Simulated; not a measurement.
**Molecular dynamics, with input and output: CH10O6 (part 1 of 2)**

System: CH10O6 (disordered cell, 17 atoms in the cell).
Method: DFT PBE-D3(BJ), scalar-relativistic, plane waves, PAW, no spin polarisation.

It belongs to a series of runs on one base structure; here: dynamics from the last frame of the run before. Figures and captions count atoms from 1; the log counts them from 0 in places.

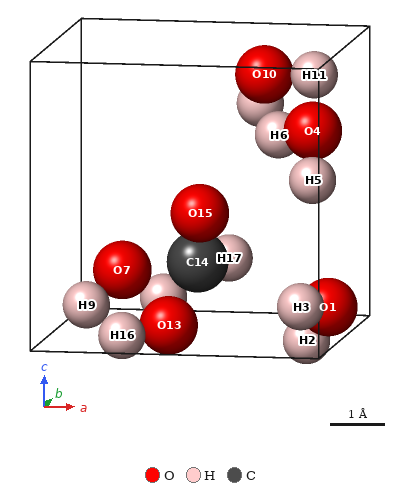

Figure 1. The input geometry (spheres-only view of the cell of the calculation, seen slightly off an axis; atoms are numbered from 1 in the order of the input).

Summary:

```tsv
quantity	value
outcome	finished
mean temperature over the second half	1137 K
trajectory	400 steps, 300 fs
ensemble	nvt_langevin
temperature in the input	1000.0 K
time step	0.75 fs
electrons treated	50
potential energy (free energy of the electrons) (last step)	−3814.2910 eV
Fermi energy (last step)	0.601 eV
largest force (length of the vector) (last step)	5.955 eV/Å
hardware	1 thread of Intel Xeon (Granite Rapids), 16 GiB of memory available, shared host
wall time	3 min
peak memory	0.35 GiB
```

Notes:

The input asks for low accuracy. The k-point mesh may be coarse for a cell of this size, so the results may not be converged. So short a trajectory is not equilibrated. The logged temperature at the start can lie below the typed one, since it is counted over all degrees of freedom.

Input:
```yaml
accuracy: low
crystal:
  lattice:
    - [5.48148, 0.0, 0.0]
    - [0.0, 5.48148, 0.0]
    - [0.0, 0.0, 5.48148]
  atoms:
    - { symbol: O, position: [0.00362003, 1.17063121, 0.15306291] }
    - { symbol: H, position: [-0.08346676, 1.2347093, 0.02578911] }
    - { symbol: H, position: [-0.06155822, 0.99566229, 0.17864896] }
    - { symbol: O, position: [0.89972113, 0.45369009, 0.71682411] }
    - { symbol: H, position: [0.90807623, 0.40044933, 0.55409142] }
    - { symbol: H, position: [0.75836817, 0.57733237, 0.6812862] }
    - { symbol: O, position: [0.18375712, 0.76445188, 0.17140432] }
    - { symbol: H, position: [0.31875689, 0.80794167, 0.07442257] }
    - { symbol: H, position: [0.07635367, 0.66578258, 0.06286298] }
    - { symbol: O, position: [0.64703925, 0.9313028, 0.83406991] }
    - { symbol: H, position: [0.82825015, 0.8832984, 0.84477002] }
    - { symbol: H, position: [0.61282664, 1.04367471, 0.71702761] }
    - { symbol: O, position: [0.41942691, 0.34167171, 0.04911528] }
    - { symbol: C, position: [0.50887958, 0.40328804, 0.26224745] }
    - { symbol: O, position: [0.53818094, 0.28168114, 0.44831966] }
    - { symbol: H, position: [0.27682844, 0.23102911, 0.02662169] }
    - { symbol: H, position: [0.58583165, 0.58586892, 0.25001503] }
basis:
  ecutwfc: 420.0
kpoints:
  mp_grid: { grid: [1, 1, 1] }
hamiltonian:
  xc: pbe
  dispersion: d3bj
scf:
  occupations: { method: fermi_dirac, width: 0.02 }
  lower_state_search: "off"
md:
  timestep: 0.75
  n_steps: 400
  ensemble: nvt_langevin
  temperature: 1000.0
  initial_velocities: maxwell_boltzmann
  seed: 623053
  friction: 0.05
```

Command:
```bash
dft run input.yaml --threads 1 --pin off --max-ram 3072MiB --backend cpu --events-out ev --progress --plain --runs-dir out
```

What the program printed:
```
Warning: md: disabling space-group detection — thermal motion breaks the input geometry's symmetry, so no spatial operation reduces the k-mesh or symmetrises the density; time reversal is kept, so that k and −k are solved as one point where they differ and the mesh holds both, and exact exchange and, on two spinor components, a DFT+U term hold to it where the run has them: on two components no moment then forms, and a state that bears one, which a typed moment (crystal.atoms[].spin; refused beside efield: under a hybrid functional) reaches, can lie lower, under hf by electronvolts; crystal.symmetry.detect: false (a key that needs symmetry detection or time reversal refuses this as the deck is read) with time_reversal: false beside it drops time reversal too
Engine: dft, x86_64-unknown-linux-gnu
Pseudopotentials: kind: paw
Pseudopotential: O, paw, valence charge 6, recommended cutoff 420 eV (normal), O.paw
Pseudopotential: H, paw, valence charge 1, recommended cutoff 420 eV (normal), H.paw
Pseudopotential: C, paw, valence charge 4, recommended cutoff 420 eV (normal), C.paw
Functional definition: PBE
  parameter kappa = 0.804
  parameter beta = 0.06672455060314922
  exchange = pbe_x(kappa = kappa, mu = beta*pi^2/3)
  correlation = pbe_c(beta = beta)
Crystal: 17 atoms, lattice volume = 164.700 Å³
Basis set: ecut = 420 eV, 3191 PW (Γ), exchange–correlation on 80×80×80 points (8 copies of the dense FFT grid, shifted against one another)
Bands: 42, of which v1, the nominal top of the filled ones, is band 25 counted from 1 (24 counted from 0)
Symmetry: 1 space group operations
k-points: 1
Non-local potential: O, projectors of the file, l = 0: 2, l = 1: 2, l = 2: 1
Non-local potential: H, projectors of the file, l = 0: 2, l = 1: 1
Non-local potential: C, projectors of the file, l = 0: 2, l = 1: 2, l = 2: 1
PAW form: soft (Blöchl's): semilocal exchange-correlation on the pseudo side does not see the compensation charge
PAW one-centre angular grid: O, 110 points (default); XC on 64 Gauss nodes
PAW one-centre angular grid: H, 110 points (default); XC on 64 Gauss nodes
PAW one-centre angular grid: C, 110 points (default); XC on 64 Gauss nodes
Initial density: superposition of atomic densities (neutral atoms: chi_scale 0, normalization atom), corrected by the library's trained network
Initial wavefunctions: pseudopotential atomic-orbital guess
Functional: x = pbe(κ = 0.804, μ = 0.2195149727645171), c = pbe(β = 0.06672455060314922)
SCF iter   1: F=—  HF=-3813.699074 eV  |F-HF|=—  |Δ(HF+E_count)|=         —  Δρ=6.05e-3  dr2=3.93e-2  ethr=1.77e-3  ⟨swp⟩=6.0  Hψ=196  notcnv=0  defer=1
preconditioner: auto → Resta (q_TF=auto, 2.237 Å⁻¹)  ε∞=2.3  [insulator: Δε(μ)=4.406 eV  Ē_g=17.650 eV  σ=0.020 eV  W_gap=1.00  n_scr=26 (ndim 8)  ℏωp=20.5 eV  f_vac=0.234  D(μ)=0.00/eV (n_scr^D=0)  ε∞_Penn≈2.3]
SCF iter   2: F=—  HF=-3813.686412 eV  |F-HF|=—  |Δ(HF+E_count)|=   1.27e-2  Δρ=2.75e-3  dr2=6.81e-3  ethr=7.86e-5  ⟨swp⟩=2.0  Hψ=68  notcnv=0  defer=10
SCF iter   3: F=—  HF=-3813.684207 eV  |F-HF|=—  |Δ(HF+E_count)|=   2.21e-3  Δρ=1.01e-3  dr2=1.63e-3  ethr=1.36e-5  ⟨swp⟩=2.0  Hψ=58  notcnv=0  defer=10
SCF iter   4: F=—  HF=-3813.683763 eV  |F-HF|=—  |Δ(HF+E_count)|=   4.44e-4  Δρ=3.36e-4  dr2=1.70e-4  ethr=3.27e-6  ⟨swp⟩=3.0  Hψ=64  notcnv=0  defer=10
SCF iter   5: F=—  HF=-3813.683782 eV  |F-HF|=—  |Δ(HF+E_count)|=   1.91e-5  Δρ=2.02e-4  dr2=5.88e-5  ethr=3.40e-7  ⟨swp⟩=2.0  Hψ=57  notcnv=0  defer=10
SCF iter   6: F=—  HF=-3813.683772 eV  |F-HF|=—  |Δ(HF+E_count)|=   9.90e-6  Δρ=4.79e-5  dr2=3.31e-6  ethr=1.18e-7  ⟨swp⟩=3.0  Hψ=70  notcnv=0  defer=10
SCF iter   7: F=—  HF=-3813.683770 eV  |F-HF|=—  |Δ(HF+E_count)|=   2.07e-6  Δρ=1.86e-5  dr2=4.38e-7  ethr=6.63e-9  ⟨swp⟩=2.0  Hψ=51  notcnv=0  defer=10
SCF iter   8: F=—  HF=-3813.683770 eV  |F-HF|=—  |Δ(HF+E_count)|=   1.18e-7  Δρ=6.96e-6  dr2=6.36e-8  ethr=8.75e-10  ⟨swp⟩=2.0  Hψ=57  notcnv=0  defer=10
SCF iter   9: F=-3813.683770 eV  HF=-3813.683770 eV  |F-HF|=1.58e-9  |Δ(HF+E_count)|=   1.41e-8  Δρ=1.64e-6  dr2=4.03e-9  ethr=3.40e-11  ⟨swp⟩=5.0  Hψ=128  notcnv=0
SCF 1 converged in 9 iterations: F = -3813.683770 eV  dr2 = 4.03e-9
  greatest PAW one-centre occupation: 0.875 electrons in one spin orbital (limit 2), on the O atom at site 14 (counted from 0), in its partial waves of l = 0
md step     0: t =     0.00 fs  T =   941.2 K  F+E_penalty+E_count = -3813.68377035 eV  E_kin = 2.068160 eV  (9 SCF iters)
Initial density: handed on by an earlier stage of this run
Initial wavefunctions: those handed on with the density
iter 1 solved again at ethr=1.09e-4 eV; its pass at ethr=3.10e-3 eV (dr2=5.43e-2 eV) is discarded
SCF iter   1: F=—  HF=-3813.666991 eV  |F-HF|=—  |Δ(HF+E_count)|=         —  Δρ=8.40e-3  dr2=5.46e-2  ethr=1.09e-4  ⟨swp⟩=3.0  Hψ=225  notcnv=0
preconditioner: auto → Resta (q_TF=auto, 2.237 Å⁻¹)  ε∞=2.3  [insulator: Δε(μ)=4.459 eV  Ē_g=17.616 eV  σ=0.020 eV  W_gap=1.00  n_scr=26 (ndim 8)  ℏωp=20.5 eV  f_vac=0.233  D(μ)=0.00/eV (n_scr^D=0)  ε∞_Penn≈2.3]
SCF iter   2: F=—  HF=-3813.658259 eV  |F-HF|=—  |Δ(HF+E_count)|=   8.73e-3  Δρ=3.63e-3  dr2=8.18e-3  ethr=1.09e-4  ⟨swp⟩=2.0  Hψ=83  notcnv=0
SCF iter   3: F=—  HF=-3813.657871 eV  |F-HF|=—  |Δ(HF+E_count)|=   3.87e-4  Δρ=1.71e-3  dr2=1.97e-3  ethr=1.64e-5  ⟨swp⟩=3.0  Hψ=83  notcnv=0
SCF iter   4: F=—  HF=-3813.658057 eV  |F-HF|=—  |Δ(HF+E_count)|=   1.86e-4  Δρ=5.53e-4  dr2=4.23e-4  ethr=3.95e-6  ⟨swp⟩=2.0  Hψ=61  notcnv=0
SCF iter   5: F=—  HF=-3813.657994 eV  |F-HF|=—  |Δ(HF+E_count)|=   6.34e-5  Δρ=1.39e-4  dr2=3.60e-5  ethr=8.45e-7  ⟨swp⟩=2.0  Hψ=61  notcnv=0
SCF iter   6: F=—  HF=-3813.657968 eV  |F-HF|=—  |Δ(HF+E_count)|=   2.55e-5  Δρ=4.40e-5  dr2=3.18e-6  ethr=7.19e-8  ⟨swp⟩=2.0  Hψ=55  notcnv=0
SCF iter   7: F=—  HF=-3813.657977 eV  |F-HF|=—  |Δ(HF+E_count)|=   9.26e-6  Δρ=2.24e-5  dr2=6.67e-7  ethr=6.36e-9  ⟨swp⟩=2.0  Hψ=62  notcnv=0
SCF iter   8: F=—  HF=-3813.657977 eV  |F-HF|=—  |Δ(HF+E_count)|=   7.16e-8  Δρ=3.85e-6  dr2=2.03e-8  ethr=1.33e-9  ⟨swp⟩=2.0  Hψ=65  notcnv=0
SCF iter   9: F=-3813.657977 eV  HF=-3813.657977 eV  |F-HF|=2.06e-9  |Δ(HF+E_count)|=   2.10e-9  Δρ=1.71e-6  dr2=3.87e-9  ethr=3.40e-11  ⟨swp⟩=4.0  Hψ=115  notcnv=0
SCF 2 converged in 9 iterations: F = -3813.657977 eV  dr2 = 3.87e-9
  greatest PAW one-centre occupation: 0.874 electrons in one spin orbital (limit 2), on the O atom at site 14 (counted from 0), in its partial waves of l = 0
md step     1: t =     0.75 fs  T =   999.7 K  F+E_penalty+E_count = -3813.65797733 eV  E_kin = 2.196702 eV  (9 SCF iters, 3 dispersion substeps)
[... from here on the SCF iterations and repeated set-up lines of each step are left out, up to the last step ...]
md step     2: t =     1.50 fs  T =   993.9 K  F+E_penalty+E_count = -3813.71707952 eV  E_kin = 2.184022 eV  (9 SCF iters, 3 dispersion substeps)
md step     3: t =     2.25 fs  T =  1093.8 K  F+E_penalty+E_count = -3813.65293244 eV  E_kin = 2.403553 eV  (9 SCF iters, 3 dispersion substeps)
md step     4: t =     3.00 fs  T =  1060.9 K  F+E_penalty+E_count = -3813.50955111 eV  E_kin = 2.331178 eV  (9 SCF iters, 3 dispersion substeps)
md step     5: t =     3.75 fs  T =  1114.2 K  F+E_penalty+E_count = -3813.41343110 eV  E_kin = 2.448357 eV  (8 SCF iters, 3 dispersion substeps)
md step     6: t =     4.50 fs  T =  1022.2 K  F+E_penalty+E_count = -3813.35039193 eV  E_kin = 2.246202 eV  (8 SCF iters, 3 dispersion substeps)
md step     7: t =     5.25 fs  T =  1009.6 K  F+E_penalty+E_count = -3813.31188039 eV  E_kin = 2.218413 eV  (8 SCF iters, 3 dispersion substeps)
md step     8: t =     6.00 fs  T =   956.4 K  F+E_penalty+E_count = -3813.40101675 eV  E_kin = 2.101680 eV  (8 SCF iters, 3 dispersion substeps)
md step     9: t =     6.75 fs  T =   990.8 K  F+E_penalty+E_count = -3813.57696658 eV  E_kin = 2.177250 eV  (8 SCF iters, 3 dispersion substeps)
md step    10: t =     7.50 fs  T =  1090.0 K  F+E_penalty+E_count = -3813.67657310 eV  E_kin = 2.395094 eV  (9 SCF iters, 3 dispersion substeps)
md step    11: t =     8.25 fs  T =   932.8 K  F+E_penalty+E_count = -3813.62236761 eV  E_kin = 2.049784 eV  (8 SCF iters, 3 dispersion substeps)
md step    12: t =     9.00 fs  T =   951.4 K  F+E_penalty+E_count = -3813.57818772 eV  E_kin = 2.090631 eV  (9 SCF iters, 3 dispersion substeps)
md step    13: t =     9.75 fs  T =   953.4 K  F+E_penalty+E_count = -3813.66170487 eV  E_kin = 2.094933 eV  (8 SCF iters, 3 dispersion substeps)
md step    14: t =    10.50 fs  T =  1046.2 K  F+E_penalty+E_count = -3813.82835503 eV  E_kin = 2.298928 eV  (7 SCF iters, 3 dispersion substeps)
md step    15: t =    11.25 fs  T =  1074.0 K  F+E_penalty+E_count = -3813.92286692 eV  E_kin = 2.360009 eV  (8 SCF iters, 3 dispersion substeps)
md step    16: t =    12.00 fs  T =  1055.4 K  F+E_penalty+E_count = -3813.79326814 eV  E_kin = 2.319231 eV  (8 SCF iters, 3 dispersion substeps)
md step    17: t =    12.75 fs  T =  1034.4 K  F+E_penalty+E_count = -3813.57165411 eV  E_kin = 2.273067 eV  (8 SCF iters, 3 dispersion substeps)
md step    18: t =    13.50 fs  T =  1001.5 K  F+E_penalty+E_count = -3813.62161223 eV  E_kin = 2.200779 eV  (8 SCF iters, 3 dispersion substeps)
md step    19: t =    14.25 fs  T =  1139.3 K  F+E_penalty+E_count = -3813.88082715 eV  E_kin = 2.503499 eV  (8 SCF iters, 3 dispersion substeps)
md step    20: t =    15.00 fs  T =  1261.6 K  F+E_penalty+E_count = -3814.08954360 eV  E_kin = 2.772367 eV  (9 SCF iters, 3 dispersion substeps)
md step    21: t =    15.75 fs  T =  1277.4 K  F+E_penalty+E_count = -3814.14168691 eV  E_kin = 2.806919 eV  (8 SCF iters, 3 dispersion substeps)
md step    22: t =    16.50 fs  T =  1270.6 K  F+E_penalty+E_count = -3814.03868831 eV  E_kin = 2.792068 eV  (8 SCF iters, 3 dispersion substeps)
md step    23: t =    17.25 fs  T =  1034.1 K  F+E_penalty+E_count = -3813.89565504 eV  E_kin = 2.272398 eV  (8 SCF iters, 3 dispersion substeps)
md step    24: t =    18.00 fs  T =  1017.9 K  F+E_penalty+E_count = -3813.82962437 eV  E_kin = 2.236846 eV  (8 SCF iters, 3 dispersion substeps)
md step    25: t =    18.75 fs  T =  1034.3 K  F+E_penalty+E_count = -3813.85200159 eV  E_kin = 2.272689 eV  (7 SCF iters, 3 dispersion substeps)
md step    26: t =    19.50 fs  T =  1119.8 K  F+E_penalty+E_count = -3813.95185817 eV  E_kin = 2.460605 eV  (8 SCF iters, 3 dispersion substeps)
md step    27: t =    20.25 fs  T =  1113.6 K  F+E_penalty+E_count = -3814.11394853 eV  E_kin = 2.446999 eV  (8 SCF iters, 3 dispersion substeps)
md step    28: t =    21.00 fs  T =  1047.0 K  F+E_penalty+E_count = -3814.26552642 eV  E_kin = 2.300662 eV  (8 SCF iters, 3 dispersion substeps)
md step    29: t =    21.75 fs  T =   986.4 K  F+E_penalty+E_count = -3814.33683204 eV  E_kin = 2.167573 eV  (8 SCF iters, 3 dispersion substeps)
md step    30: t =    22.50 fs  T =  1141.7 K  F+E_penalty+E_count = -3814.39490422 eV  E_kin = 2.508729 eV  (9 SCF iters, 3 dispersion substeps)
md step    31: t =    23.25 fs  T =  1086.4 K  F+E_penalty+E_count = -3814.42136917 eV  E_kin = 2.387295 eV  (7 SCF iters, 3 dispersion substeps)
md step    32: t =    24.00 fs  T =  1131.3 K  F+E_penalty+E_count = -3814.32072901 eV  E_kin = 2.485838 eV  (8 SCF iters, 3 dispersion substeps)
md step    33: t =    24.75 fs  T =  1022.9 K  F+E_penalty+E_count = -3814.16496674 eV  E_kin = 2.247717 eV  (8 SCF iters, 3 dispersion substeps)
md step    34: t =    25.50 fs  T =   924.9 K  F+E_penalty+E_count = -3814.10897744 eV  E_kin = 2.032337 eV  (8 SCF iters, 3 dispersion substeps)
md step    35: t =    26.25 fs  T =   862.9 K  F+E_penalty+E_count = -3814.16380516 eV  E_kin = 1.896261 eV  (8 SCF iters, 3 dispersion substeps)
md step    36: t =    27.00 fs  T =   898.8 K  F+E_penalty+E_count = -3814.25870370 eV  E_kin = 1.975074 eV  (8 SCF iters, 3 dispersion substeps)
md step    37: t =    27.75 fs  T =   923.1 K  F+E_penalty+E_count = -3814.36102022 eV  E_kin = 2.028408 eV  (8 SCF iters, 3 dispersion substeps)
md step    38: t =    28.50 fs  T =   963.8 K  F+E_penalty+E_count = -3814.39099728 eV  E_kin = 2.117948 eV  (8 SCF iters, 3 dispersion substeps)
md step    39: t =    29.25 fs  T =   831.3 K  F+E_penalty+E_count = -3814.37450001 eV  E_kin = 1.826638 eV  (8 SCF iters, 3 dispersion substeps)
md step    40: t =    30.00 fs  T =   867.1 K  F+E_penalty+E_count = -3814.34449610 eV  E_kin = 1.905366 eV  (9 SCF iters, 3 dispersion substeps)
md step    41: t =    30.75 fs  T =   945.4 K  F+E_penalty+E_count = -3814.31847565 eV  E_kin = 2.077533 eV  (9 SCF iters, 3 dispersion substeps)
md step    42: t =    31.50 fs  T =   954.0 K  F+E_penalty+E_count = -3814.37824420 eV  E_kin = 2.096384 eV  (8 SCF iters, 3 dispersion substeps)
md step    43: t =    32.25 fs  T =  1060.0 K  F+E_penalty+E_count = -3814.53436575 eV  E_kin = 2.329197 eV  (8 SCF iters, 3 dispersion substeps)
md step    44: t =    33.00 fs  T =  1020.5 K  F+E_penalty+E_count = -3814.67090249 eV  E_kin = 2.242557 eV  (8 SCF iters, 3 dispersion substeps)
md step    45: t =    33.75 fs  T =  1031.7 K  F+E_penalty+E_count = -3814.72496867 eV  E_kin = 2.267028 eV  (7 SCF iters, 3 dispersion substeps)
md step    46: t =    34.50 fs  T =   904.3 K  F+E_penalty+E_count = -3814.63854490 eV  E_kin = 1.987163 eV  (7 SCF iters, 3 dispersion substeps)
md step    47: t =    35.25 fs  T =   857.6 K  F+E_penalty+E_count = -3814.51146091 eV  E_kin = 1.884433 eV  (8 SCF iters, 3 dispersion substeps)
md step    48: t =    36.00 fs  T =   921.3 K  F+E_penalty+E_count = -3814.50452302 eV  E_kin = 2.024537 eV  (8 SCF iters, 3 dispersion substeps)
md step    49: t =    36.75 fs  T =   954.6 K  F+E_penalty+E_count = -3814.71756487 eV  E_kin = 2.097661 eV  (8 SCF iters, 3 dispersion substeps)
md step    50: t =    37.50 fs  T =  1077.4 K  F+E_penalty+E_count = -3815.01786070 eV  E_kin = 2.367487 eV  (8 SCF iters, 3 dispersion substeps)
md step    51: t =    38.25 fs  T =   996.5 K  F+E_penalty+E_count = -3815.09934127 eV  E_kin = 2.189782 eV  (7 SCF iters, 3 dispersion substeps)
md step    52: t =    39.00 fs  T =   880.6 K  F+E_penalty+E_count = -3814.96552148 eV  E_kin = 1.934983 eV  (8 SCF iters, 3 dispersion substeps)
md step    53: t =    39.75 fs  T =   801.0 K  F+E_penalty+E_count = -3814.80141054 eV  E_kin = 1.760213 eV  (8 SCF iters, 3 dispersion substeps)
```
